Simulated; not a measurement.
A series of calculations on C₄H₁₁AlClF

### Relaxation

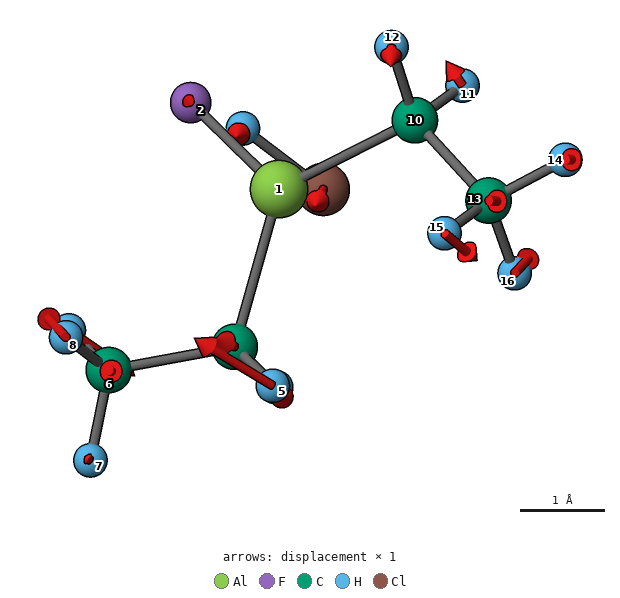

A relaxation of C₄H₁₁AlClF. The starting structure is drawn; red arrows show the displacements, at their true length. The two geometries are superimposed by the best rigid fit.

The picture is a ball-and-stick view, seen from a free direction.

The run was meant to prepare an end point of a later path (reaction) calculation, from a guessed geometry; whether the relaxed structure still is that end point isn't judged here.

All numbers below come from RKS PBE-D4/6-31G* in the program.

Input file:
```yaml
crystal:
  periodic: [false, false, false]
  atoms:
    - { symbol: Al, position_ang: [-0.019062, 0.176071, -0.128083] }
    - { symbol: F, position_ang: [-0.104394, 0.315568, 1.56061] }
    - { symbol: C, position_ang: [1.791148, 0.077753, -0.89989] }
    - { symbol: H, position_ang: [2.018332, -1.005997, -0.990474] }
    - { symbol: H, position_ang: [1.763904, 0.4529, -1.941793] }
    - { symbol: C, position_ang: [2.906438, 0.777568, -0.098623] }
    - { symbol: H, position_ang: [3.908807, 0.595515, -0.536588] }
    - { symbol: H, position_ang: [2.757616, 1.874609, -0.068518] }
    - { symbol: H, position_ang: [2.93844, 0.428486, 0.952444] }
    - { symbol: C, position_ang: [-1.742911, 0.103403, -1.083388] }
    - { symbol: H, position_ang: [-2.281827, -0.796856, -0.726043] }
    - { symbol: H, position_ang: [-2.371181, 0.956381, -0.763987] }
    - { symbol: C, position_ang: [-1.612589, 0.070012, -2.619241] }
    - { symbol: H, position_ang: [-2.596955, -0.007338, -3.118217] }
    - { symbol: H, position_ang: [-1.122427, 0.980773, -3.008864] }
    - { symbol: H, position_ang: [-1.008391, -0.791661, -2.960845] }
    - { symbol: Cl, position_ang: [0.180384, -2.865785, 1.43921] }
    - { symbol: H, position_ang: [0.074767, -1.715401, 2.119689] }
basis:
  gaussian: { orbitals: "6-31G*" }
hamiltonian:
  xc: pbe
  dispersion: d4
relax:
  f_tol: 0.03
  max_steps: 50
output:
  orbitals: {}
```

Command:
```bash
dft run input.yaml --threads 4 --pin off --max-ram 5120MiB --backend cpu --events-out ev --progress --plain --runs-dir out
```

Q: What happened in the run?

A: The energy falls by 14.2 kJ/mol in 21 accepted moves (23 points after the start). Largest force component: 0.82 eV/Å at the start, 0.018 eV/Å at the end. The line search rejected the trial steps at points 16, 17 of the run, counted from 0. The forces were under the threshold at step 6 (counted from 0), but the run went on from there. The largest moves after the best rigid fit, 1.26 Å, are those of H5 and H8. Largest moves by element: H 1.26 Å, Cl 0.82 Å, C 0.48 Å, F 0.15 Å, Al 0.05 Å. Among the contacts that change: Al1–Cl17 3.428 → 2.684 Å, Al1–H18 2.939 → 2.287 Å, Al1–F2 1.697 → 1.751 Å, Cl17–H18 1.341 → 1.358 Å. New bonds form, among them: Al1–Cl17 (3.43 → 2.68 Å). Bond angles that change, for instance: Al1–C3–H4 105.6° → 107.8°. Among other motions, groups turn about Al1–C3 by about 45°, Al1–C10 by about 25°.

### Relaxation

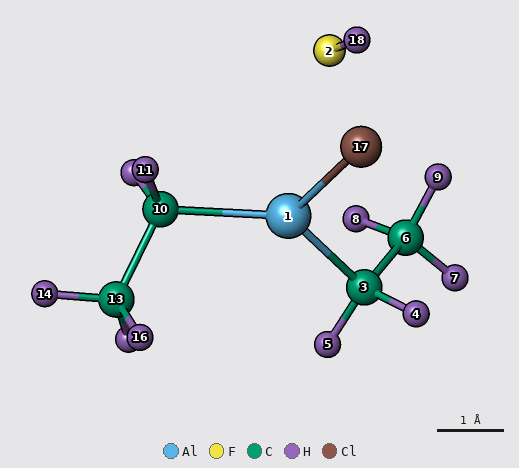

This is the input geometry for a relaxation of C4H11AlClF. The picture is a ball-and-stick view, seen at a tilt.

The run was meant to prepare an end point of a later path (reaction) calculation, from a guessed geometry; whether the relaxed structure still is that end point isn't judged here.

All numbers below come from RKS PBE-D4/6-31G* in the program.

Input
```yaml
crystal:
  periodic: [false, false, false]
  atoms:
    - { symbol: Al, position_ang: [0.13782, -0.690725, -0.522189] }
    - { symbol: F, position_ang: [0.213956, 0.281122, 2.184264] }
    - { symbol: C, position_ang: [1.967411, -0.137849, -1.015074] }
    - { symbol: H, position_ang: [2.53979, -1.071365, -1.182074] }
    - { symbol: H, position_ang: [1.950864, 0.388409, -1.988681] }
    - { symbol: C, position_ang: [2.683885, 0.733836, 0.040228] }
    - { symbol: H, position_ang: [3.751215, 0.886264, -0.214482] }
    - { symbol: H, position_ang: [2.220133, 1.73488, 0.120629] }
    - { symbol: H, position_ang: [2.64614, 0.283994, 1.048506] }
    - { symbol: C, position_ang: [-1.628967, -0.064716, -1.13145] }
    - { symbol: H, position_ang: [-2.391379, -0.764392, -0.741019] }
    - { symbol: H, position_ang: [-1.848077, 0.914458, -0.662841] }
    - { symbol: C, position_ang: [-1.738877, 0.054612, -2.666938] }
    - { symbol: H, position_ang: [-2.745059, 0.390467, -2.980907] }
    - { symbol: H, position_ang: [-1.012343, 0.780217, -3.07527] }
    - { symbol: H, position_ang: [-1.553098, -0.911541, -3.171997] }
    - { symbol: Cl, position_ang: [0.089733, -2.547769, 0.689983] }
    - { symbol: H, position_ang: [0.196951, -0.633903, 2.39671] }
basis:
  gaussian: { orbitals: "6-31G*" }
hamiltonian:
  xc: pbe
  dispersion: d4
relax:
  f_tol: 0.03
  max_steps: 50
```

Command:
```bash
dft run input.yaml --threads 4 --pin off --max-ram 5120MiB --backend cpu --events-out ev --progress --plain --runs-dir out
```

### Where does the relaxation end?

After 27 accepted moves (29 points after the start) the energy has fallen by 11.2 kcal/mol. The largest force component goes from 0.7 to 0.02 eV/Å. The line search rejected the trial steps at points 22, 28 of the run, counted from 0. The forces were under the threshold at step 8 (counted from 0), but the run went on from there. The largest move after the best rigid fit is that of H5, 1.64 Å. By element the largest moves are H 1.64 Å, C 0.75 Å, F 0.68 Å, Al 0.63 Å, Cl 0.43 Å. Near-neighbour distances that change, for instance: Al1–F2 2.877 → 2.020 Å, Al1–H18 2.920 → 2.185 Å, Cl17–H18 2.567 → 1.950 Å, F2–H18 0.940 → 1.012 Å. New bonds form, among them: Al1–F2 (2.88 → 2.02 Å). Among the angles between lasting bonds that change: C10–Al1–Cl17 114.5° → 111.7°, C3–Al1–C10 131.7° → 129.2°. Among other motions, groups turn about Al1–C3 by about 60°, Al1–C10 by about 25°. Cost: 70 s on 4 threads of Arm Neoverse V1, with other jobs on the host, peak memory 0.21 GiB.

History of the run:

```
step  E − E(0), kcal/mol  largest force component, eV/Å      note
   0                0.00                         0.7000          
   1               -2.90                         0.4655          
   2               -5.97                         0.4755          
   3               -8.72                         0.4690          
   4               -9.43                         0.2722          
   5               -9.80                         0.1554          
   6               -9.99                         0.2099          
   7              -10.07                         0.0459          
   8              -10.10                         0.0228          
   9              -10.17                         0.1504          
  10              -10.22                         0.1605          
  11              -10.31                         0.1672          
  12              -10.41                         0.1703          
  13              -10.52                         0.2006          
  14              -10.54                         0.2299          
  15              -10.71                         0.1900          
  16              -10.79                         0.1519          
  17              -10.86                         0.1723          
  18              -10.96                         0.0538          
  19              -11.00                         0.1094          
  20              -11.04                         0.0580          
  21              -11.08                         0.0409          
  22              -11.02                         0.2260  rejected
  23              -11.12                         0.0264          
  24              -11.12                         0.0828          
  25              -11.15                         0.0622          
  26              -11.16                         0.0370          
  27              -11.18                         0.0268          
  28              -11.05                         0.2502  rejected
  29              -11.20                         0.0204
```

Final geometry:

```xyz
18

Al    0.0681   -0.1017   -0.3032
F    -0.1595    0.4130    1.6365
C     1.8376    0.5784   -0.8394
H     2.0596    0.1672   -1.8453
H     1.7664    1.6747   -0.9886
C     2.9948    0.2472    0.1242
H     3.9659    0.6190   -0.2515
H     2.8378    0.7006    1.1196
H     3.0929   -0.8421    0.2756
C    -1.6839    0.1728   -1.1593
H    -2.4733   -0.2691   -0.5210
H    -1.9083    1.2570   -1.2116
C    -1.7515   -0.4452   -2.5741
H    -2.7378   -0.2887   -3.0486
H    -0.9959   -0.0068   -3.2520
H    -1.5747   -1.5361   -2.5486
Cl    0.2076   -2.1374    0.6893
H    -0.0658   -0.5767    1.8254
```

The end point in the same view:

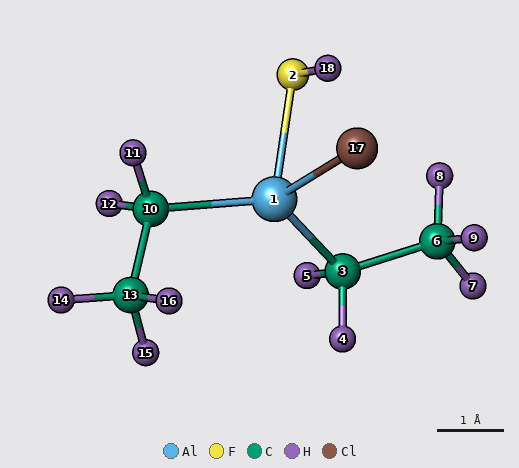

Limits of the set-up: the start holds two separate molecules, 2.6 Å apart at their closest, whose relative position is a soft coordinate.

### Path

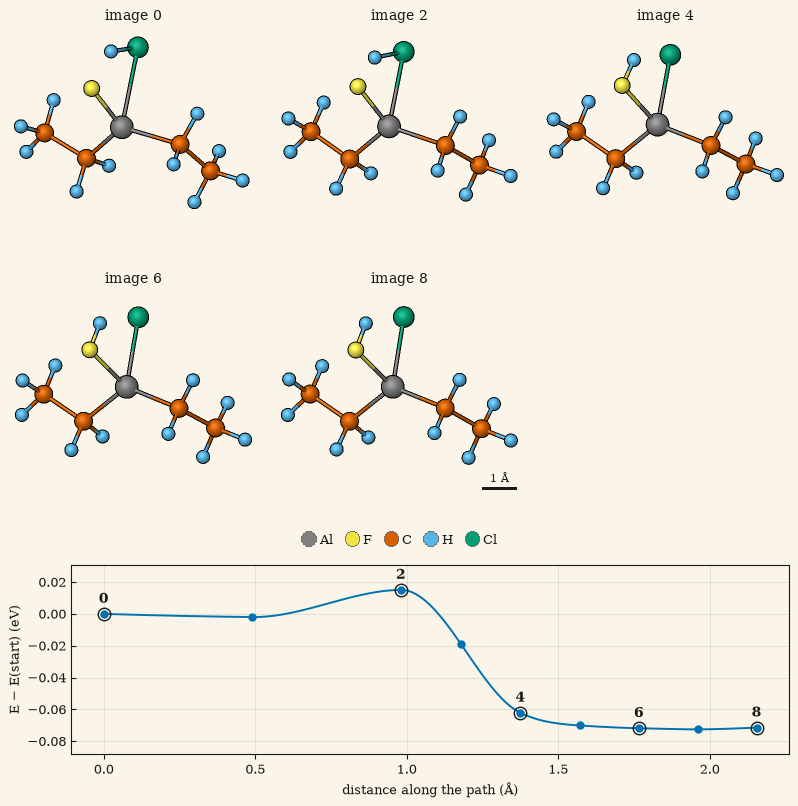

NEB run on C$_{4}$H$_{11}$AlClF. Images are numbered from 0 (start) to 8 (end). Style: ball-and-stick. Shown from a free direction.

The calculation used RKS PBE-D4/6-31G*. Run with 7 movable images; climbing image; force threshold 0.05 eV/Å; iteration limit 60; starting path through a guess of the saddle point.

### Describe the mechanism and the energy profile.

The energy climbs by 0.015 eV to image 2 and then falls by 0.087 eV, so the end point sits at −0.071 eV. A hydrogen atom shifts from one atom to another. Breaking: Cl–H (1.36 → 1.95 Å). Forming: F–H (1.60 → 1.01 Å). The band converged in 32 iterations. The largest component of the band force went from 33 to 0.023 eV/Å. The climbing image converged on the top of the path. Its vibrational analysis gives one imaginary mode (252i cm⁻¹), as a transition state must have. So low a barrier is close to what the force threshold can resolve.

The run took 7.6 min on 4 threads of Arm Neoverse V1 (shared host), peak memory 0.22 GiB.
